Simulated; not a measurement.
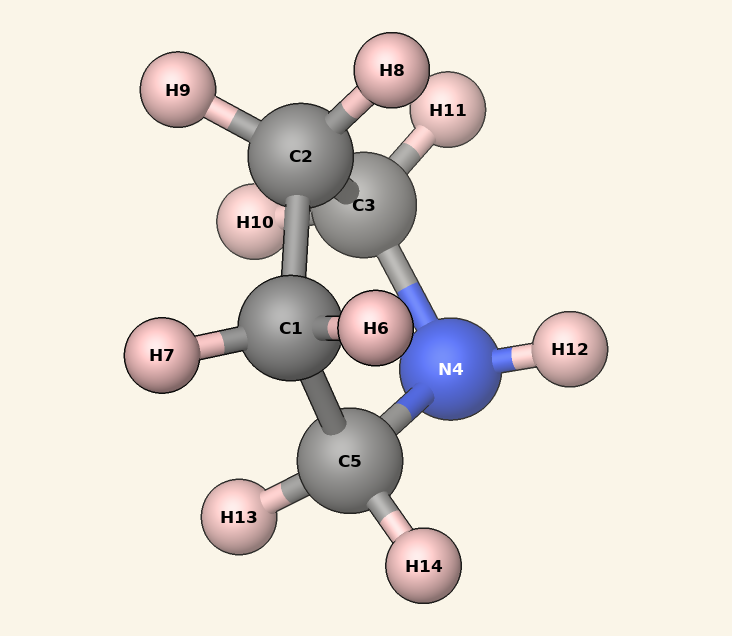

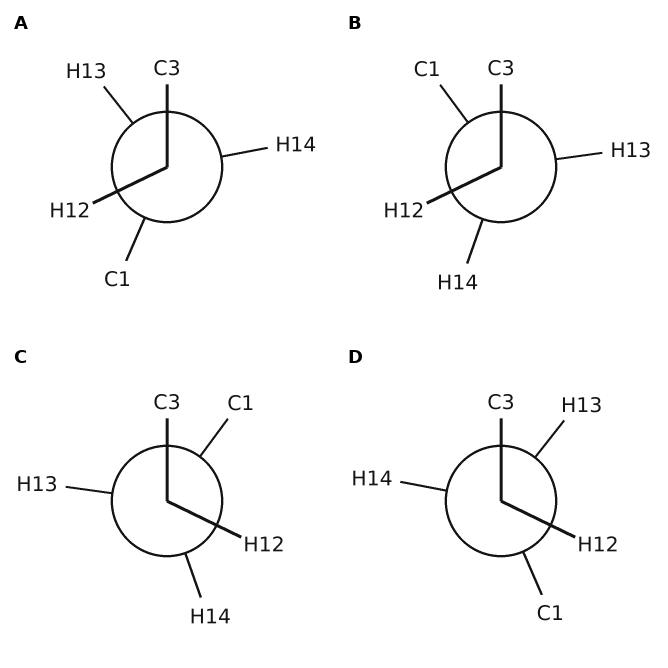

Depth is shown by fading: the farther an atom, the more it takes the colour of the background. Bonds that would overlap in a projection are set slightly apart. The computed structure is the end point of a PBE0-D4/def2-TZVP optimisation.

Question: Which Newman projection shows the view along N4–C5, with N4 in front?

Answer: B. The torsion angle C3–N4–C5–C1 is −37°, synclinal (gauche).

Time and hardware: the PBE0-D4/def2-TZVP relaxation behind this (14 atoms in its input) took 59 s of wall time on 4 threads of AMD EPYC 7R43. The host was shared with other jobs. The program was a development build.
